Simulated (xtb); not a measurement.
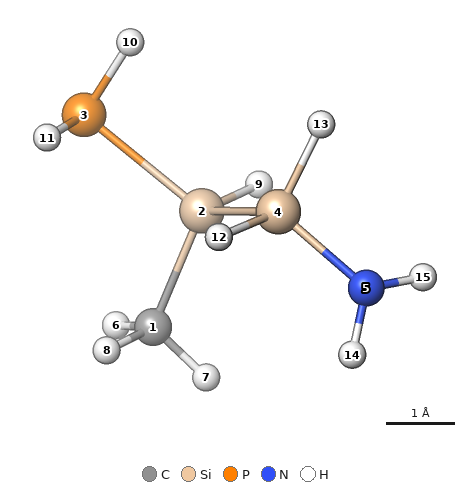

Figure 1. The input geometry (ball-and-stick view, seen at a tilt; atoms are numbered from 1 in the order of the input).

# Run report: CH$_{10}$NPSi$_{2}$, energy and gradient calculation

CH$_{10}$NPSi$_{2}$, multiplicity 3, SMILES C[SiH](P)[SiH2]N, computed with GFN2-xTB (xtb 6.7.1).

The geometry is that of the parent species in another charge or spin state. The geometry comes from this level: GFN2-xTB.

## Input (coord)
```
$coord
     -2.784832698077     -0.896259306388      2.490507854167  c
      0.477930634179      0.376773594728      1.600031109721  si
      3.232697789614     -2.041357748866      3.765014741659  p
      1.066221274036      0.515120444312     -2.786646835157  si
     -1.114484879259      2.295941652375     -4.435773029595  n
     -3.009483339773     -1.008698010803      4.528898733017  h
     -4.278680096855      0.308063152836      1.761338131719  h
     -3.081085062635     -2.783698862402      1.733918205650  h
      0.708344940555      2.864787010410      2.863974428177  h
      5.343200617379     -1.089691672504      2.556837241141  h
      3.097733549793     -4.079143915356      2.135371623566  h
      0.855157763177     -1.993698856003     -3.954705450049  h
      3.496843707314      1.652848954904     -3.481158980479  h
     -2.916376533612      1.690000970514     -4.533793123680  h
     -1.093168768574      4.188993694980     -4.243814649856  h
$end
```

Run as:
```bash
xtb coord -u 2 --grad --gfn 2 -P 1 > run.log
```

## What the program printed
```
* xtb version 6.7.1
   ID    Z sym.   atoms
    1    6 c      1
    2   14 si     2, 4
    3   15 p      3
    4    7 n      5
    5    1 h      6-15

           -------------------------------------------------
          |                Calculation Setup                |
           -------------------------------------------------

          program call               : xtb coord -u 2 --grad --gfn 2 -P 1
          coordinate file            : coord
          omp threads                :                     1

           -------------------------------------------------
          |                 G F N 2 - x T B                 |
           -------------------------------------------------

      * Hamiltonian:
        H0-scaling (s, p, d)           1.850000    2.230000    2.230000
        zeta-weighting                 0.500000
      * Dispersion:
        s8                             2.700000
        a1                             0.520000
        a2                             5.000000
        s9                             5.000000
      * Repulsion:
        kExp                           1.500000    1.000000
        rExp                           1.000000
      * Coulomb:
        alpha                          2.000000
        third order                    shell-resolved
        anisotropic                    true
        a3                             3.000000
        a5                             4.000000
        cn-shift                       1.200000
        cn-exp                         4.000000
        max-rad                        5.000000

          ...................................................
          :                      SETUP                      :
          :.................................................:
          :  # basis functions                  48          :
          :  # atomic orbitals                  45          :
          :  # shells                           23          :
          :  # electrons                        32          :
          :  max. iterations                   250          :
          :  Hamiltonian                  GFN2-xTB          :
          :  restarted?                      false          :
          :  GBSA solvation                  false          :
          :  PC potential                    false          :
          :  electronic temp.          300.0000000     K    :
          :  accuracy                    1.0000000          :
          :  -> integral cutoff          0.2500000E+02      :
          :  -> integral neglect         0.1000000E-07      :
          :  -> SCF convergence          0.1000000E-05 Eh   :
          :  -> wf. convergence          0.1000000E-03 e    :
          :  Broyden damping             0.4000000          :
          :  net charge                          0          :
          :  unpaired electrons                  2          :
          ...................................................

 iter      E             dE          RMSdq      gap      omega  full diag
   1    -15.7992685 -0.157993E+02  0.637E+00    0.63       0.0  T
   2    -15.9517677 -0.152499E+00  0.546E+00    0.07       1.0  T
   3    -16.1377682 -0.186000E+00  0.334E+00    0.23       1.0  T
   4    -16.1488619 -0.110937E-01  0.242E+00    0.23       1.0  T
   5    -16.1354020  0.134599E-01  0.238E+00    0.18       1.0  T
   6    -16.1563017 -0.208997E-01  0.108E+00    0.18       1.0  T
   7    -16.1584860 -0.218431E-02  0.509E-01    0.20       1.0  T
   8    -16.1585446 -0.586172E-04  0.429E-01    0.20       1.0  T
   9    -16.1586842 -0.139547E-03  0.272E-01    0.20       1.0  T
  10    -16.1588839 -0.199766E-03  0.202E-01    0.20       1.0  T
  11    -16.1589218 -0.378882E-04  0.133E-01    0.20       1.0  T
  12    -16.1589100  0.118354E-04  0.852E-02    0.20       1.0  T
  13    -16.1589276 -0.176330E-04  0.359E-02    0.20       1.0  T
  14    -16.1589281 -0.502995E-06  0.250E-02    0.20       1.0  T
  15    -16.1589272  0.925326E-06  0.204E-02    0.20       1.3  T
  16    -16.1589281 -0.856008E-06  0.957E-03    0.20       2.7  T
  17    -16.1589285 -0.477030E-06  0.313E-03    0.20       8.2  T
  18    -16.1589285 -0.136290E-07  0.127E-03    0.20      20.3  T
  19    -16.1589285  0.953992E-09  0.845E-04    0.20      30.6  T
  20    -16.1589285 -0.134605E-08  0.267E-04    0.20      96.8  T

   *** convergence criteria satisfied after 20 iterations ***

         #    Occupation            Energy/Eh            Energy/eV
      -------------------------------------------------------------
         1        2.0000           -0.7546493             -20.5351
       ...           ...                  ...                  ...
        11        2.0000           -0.4249139             -11.5625
        12        2.0000           -0.4242012             -11.5431
        13        2.0000           -0.4152968             -11.3008
        14        2.0000           -0.4088955             -11.1266
        15        2.0000           -0.3784955             -10.2994
        16        1.0000           -0.3519904              -9.5781
        17        0.9810           -0.2049652              -5.5774 (HOMO)
        18        0.0190           -0.1974667              -5.3733 (LUMO)
        19        0.0000           -0.1868819              -5.0853
        20                         -0.1752458              -4.7687
        21                         -0.1556805              -4.2363
        22                         -0.1308628              -3.5610
       ...                                ...                  ...
        45                          1.0688496              29.0849
      -------------------------------------------------------------
                  HL-Gap            0.0074985 Eh            0.2040 eV
             Fermi-level           -0.2832295 Eh           -7.7071 eV

 transition dipole moment (au) for excitation:          16          17
     X       Y       Z
  -0.8471   0.8676  -0.8318  total (au/Debye):    1.470   3.737
 dE (eV)             :    4.001
 oscillator strength :  0.29970E+00

 SCC (total)                   0 d,  0 h,  0 min,  0.010 sec
 SCC setup                      ...        0 min,  0.000 sec (  0.680%)
 Dispersion                     ...        0 min,  0.000 sec (  0.517%)
 classical contributions        ...        0 min,  0.000 sec (  0.172%)
 integral evaluation            ...        0 min,  0.001 sec (  9.736%)
 iterations                     ...        0 min,  0.006 sec ( 53.873%)
 molecular gradient             ...        0 min,  0.002 sec ( 19.351%)
 printout                       ...        0 min,  0.002 sec ( 15.589%)

         :::::::::::::::::::::::::::::::::::::::::::::::::::::
         ::                     SUMMARY                     ::
         :::::::::::::::::::::::::::::::::::::::::::::::::::::
         :: total energy             -15.983328546419 Eh    ::
         :: gradient norm              0.046122323474 Eh/a0 ::
         :: HOMO-LUMO gap              0.204044551032 eV    ::
         ::.................................................::
         :: SCC energy               -16.158875233220 Eh    ::
         :: -> isotropic ES            0.031936734377 Eh    ::
         :: -> anisotropic ES         -0.000550824527 Eh    ::
         :: -> anisotropic XC          0.005812775857 Eh    ::
         :: -> dispersion             -0.010542977991 Eh    ::
         :: repulsion energy           0.175546686801 Eh    ::
         :: add. restraining           0.000000000000 Eh    ::
         :: total charge               0.000000000000 e     ::
         :::::::::::::::::::::::::::::::::::::::::::::::::::::

           -------------------------------------------------
          |                Property Printout                |
           -------------------------------------------------

    * Orbital Energies and Occupations

         #    Occupation            Energy/Eh            Energy/eV
      -------------------------------------------------------------
         1        2.0000           -0.7546493             -20.5351
       ...           ...                  ...                  ...
         5        2.0000           -0.5550888             -15.1047
         6        2.0000           -0.5210978             -14.1798
         7        2.0000           -0.4699461             -12.7879
         8        2.0000           -0.4675822             -12.7236
         9        2.0000           -0.4581520             -12.4670
        10        2.0000           -0.4559270             -12.4064
        11        2.0000           -0.4249139             -11.5625
        12        2.0000           -0.4242012             -11.5431
        13        2.0000           -0.4152968             -11.3008
        14        2.0000           -0.4088955             -11.1266
        15        2.0000           -0.3784955             -10.2994
        16        1.0000           -0.3519904              -9.5781
        17        0.9810           -0.2049652              -5.5774 (HOMO)
        18        0.0190           -0.1974667              -5.3733 (LUMO)
        19        0.0000           -0.1868819              -5.0853
        20                         -0.1752458              -4.7687
        21                         -0.1556805              -4.2363
        22                         -0.1308628              -3.5610
        23                         -0.1225057              -3.3336
        24                         -0.0924179              -2.5148
        25                         -0.0509888              -1.3875
        26                         -0.0481306              -1.3097
        27                         -0.0181334              -0.4934
        28                          0.0009136               0.0249
       ...                                ...                  ...
        45                          1.0688496              29.0849
      -------------------------------------------------------------
                  HL-Gap            0.0074985 Eh            0.2040 eV
             Fermi-level           -0.2832295 Eh           -7.7071 eV

     #   Z          covCN         q      C6AA      α(0)
     1   6 c        3.648    -0.193    24.673     7.137
     2  14 si       3.644     0.370   100.853    19.257
     3  15 p        2.882    -0.334   176.141    23.848
     4  14 si       3.587     0.375   101.466    19.359
     5   7 n        2.541    -0.403    30.475     8.198
     6   1 h        0.925     0.032     2.558     2.501
     7   1 h        0.925     0.014     2.833     2.632
     8   1 h        0.925     0.019     2.756     2.596
     9   1 h        0.913    -0.086     5.112     3.536
    10   1 h        0.977     0.018     2.763     2.598
    11   1 h        0.977     0.028     2.608     2.524
    12   1 h        0.917    -0.065     4.488     3.313
    13   1 h        0.917    -0.078     4.854     3.446
    14   1 h        0.861     0.151     1.396     1.851
    15   1 h        0.861     0.155     1.368     1.832

 Mol. C6AA /au·bohr⁶  :       3677.237983
 Mol. C8AA /au·bohr⁸  :     143598.327830
 Mol. α(0) /au        :        104.629829

Wiberg/Mayer (AO) data.
largest (>0.10) Wiberg bond orders for each atom

 ---------------------------------------------------------------------------
     #   Z sym  total        # sym  WBO       # sym  WBO       # sym  WBO
 ---------------------------------------------------------------------------
     1   6 c    3.975 --     7 h    0.997     8 h    0.991     6 h    0.983
                             2 si   0.878
     2  14 si   3.476 --     1 c    0.878     9 h    0.862     3 p    0.788
                             4 si   0.786
     3  15 p    3.117 --    10 h    0.975    11 h    0.974     2 si   0.788
                             4 si   0.193
     4  14 si   3.877 --     5 n    1.113    13 h    0.862    12 h    0.855
                             2 si   0.786     3 p    0.193
     5   7 n    3.190 --     4 si   1.113    14 h    0.963    15 h    0.961
     6   1 h    0.999 --     1 c    0.983
     7   1 h    1.000 --     1 c    0.997
     8   1 h    1.000 --     1 c    0.991
     9   1 h    0.992 --     2 si   0.862
    10   1 h    0.997 --     3 p    0.975
    11   1 h    0.997 --     3 p    0.974
    12   1 h    0.994 --     4 si   0.855
    13   1 h    0.992 --     4 si   0.862
    14   1 h    0.975 --     5 n    0.963
    15   1 h    0.974 --     5 n    0.961
 ---------------------------------------------------------------------------

Topologies differ in total number of bonds
Writing topology from bond orders to xtbtopo.mol

molecular dipole:
                 x           y           z       tot (Debye)
 q only:       -0.549       0.708      -1.159
   full:       -0.766       0.489      -0.731       2.964
molecular quadrupole (traceless):
                xx          xy          yy          xz          yz          zz
 q only:        0.265       1.266       3.545      -3.091       2.373      -3.810
  q+dip:        1.775       0.831       4.869      -2.031       2.450      -6.644
   full:        2.889       1.129       4.244      -1.633       1.603      -7.133

           -------------------------------------------------
          | TOTAL ENERGY              -15.983328546419 Eh   |
          | GRADIENT NORM               0.046122323474 Eh/α |
          | HOMO-LUMO GAP               0.204044551032 eV   |
           -------------------------------------------------

------------------------------------------------------------------------
------------------------------------------------------------------------
 total:
 *  cpu-time:     0 d,  0 h,  0 min,  0.017 sec
 * ratio c/w:     1.000 speedup
 SCF:
 *  cpu-time:     0 d,  0 h,  0 min,  0.010 sec
 * ratio c/w:     1.000 speedup
```

## Standard error
```
normal termination of xtb
```

## Results in brief

- outcome: converged
- electrons treated: 32
- total energy: −15.983329 hartree
- dispersion energy: −0.010543 hartree
- basis functions: 48
- largest force: 1.668 eV/Å
- dipole moment: 2.96 D
- hardware: 1 thread of AMD EPYC (Zen 5), 16 GiB of memory available, shared host
- peak memory: 0.07 GiB
